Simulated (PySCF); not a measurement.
# BClH$_{4}$O$_{2}$Si (SMILES OB(O)[SiH2]Cl): what the fields show

```json
{"atom": "O", "x (Å)": "-1.3049", "y (Å)": "0.2714", "z (Å)": "1.0433"}
{"atom": "B", "x (Å)": "-0.5538", "y (Å)": "-0.2218", "z (Å)": "0.0342"}
{"atom": "O", "x (Å)": "-0.9755", "y (Å)": "-1.2210", "z (Å)": "-0.7743"}
{"atom": "Si", "x (Å)": "1.2197", "y (Å)": "0.5726", "z (Å)": "-0.2940"}
{"atom": "Cl", "x (Å)": "2.4513", "y (Å)": "0.2614", "z (Å)": "1.2937"}
{"atom": "H", "x (Å)": "-2.1683", "y (Å)": "-0.1146", "z (Å)": "1.2119"}
{"atom": "H", "x (Å)": "-1.8412", "y (Å)": "-1.6064", "z (Å)": "-0.6141"}
{"atom": "H", "x (Å)": "1.9575", "y (Å)": "0.0322", "z (Å)": "-1.4433"}
{"atom": "H", "x (Å)": "1.2287", "y (Å)": "2.0322", "z (Å)": "-0.4825"}
```

Geometry: GFN2-xTB.

Theory: PBE0/def2-SVPD, SCF density, gas phase in PySCF 2.14.0.

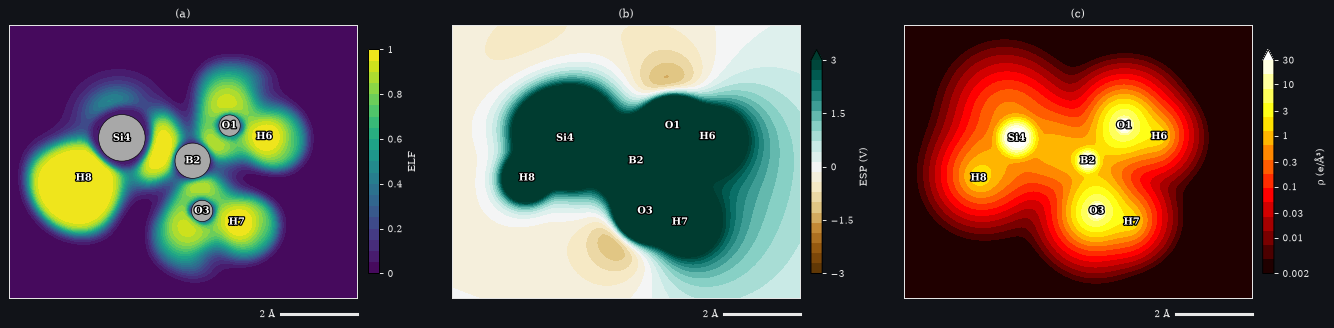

Figure 1. (a) electron localisation function; (b) electrostatic potential; (c) total electron density on the plane of atoms O1, B2 and Si4. Grey discs cover the atomic cores in the ELF map.

### What does the map show?

Atoms in the plane: O, B, Si and H.
B–O (1.35 Å): the density is about 2.1 e/Å³ at the midpoint; the ELF peaks at about 0.90 between the atoms, as expected for a short, strongly polar bond.
Si–B (1.97 Å): ρ at the midpoint is about 0.87 e/Å³; the ELF peaks at about 1 between the atoms, as expected for localised, covalent bonding.
O–H (0.96 Å): the density is about 3.7 e/Å³ at the midpoint; the ELF climbs to about 1 towards the hydrogen, as it does in any bond to H: a covalent bond by its length.
Si–H (1.47 Å): ρ at the midpoint is about 0.8 e/Å³; the ELF climbs to about 1 towards the hydrogen.
The ELF also peaks beside O3 and O1, away from the bonds: lone-pair regions.
In this plane, outside the dense part of the molecule, the potential is most negative (−1.3 V) near O1.

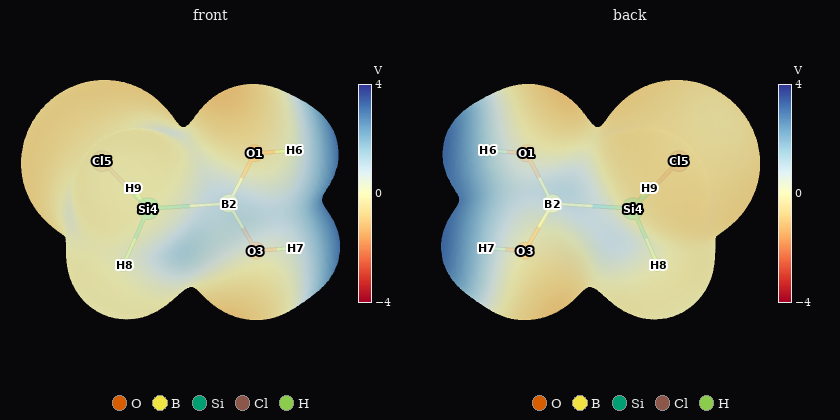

Figure 2. The electrostatic potential painted on the density surface at 0.002 e/bohr³, seen from the front and from behind; the colour scale runs from red (negative) to blue (positive).

### Which sites attract a positive test charge, and which a negative one?

A positive charge is drawn to the negative regions and a negative charge to the positive ones. The most negative region (about −1.0 V) lies over O1, the most positive (about +3.2 V) over H6 and H7. O1 is a likely acceptor of a hydrogen bond.

Time and hardware: the TDDFT PBE0/def2-SVPD run behind this (9 atoms in its input) took 14 s of wall time on one thread of Arm Neoverse V1, with a peak memory of 0.63 GiB. The host was shared, so the time is rough.
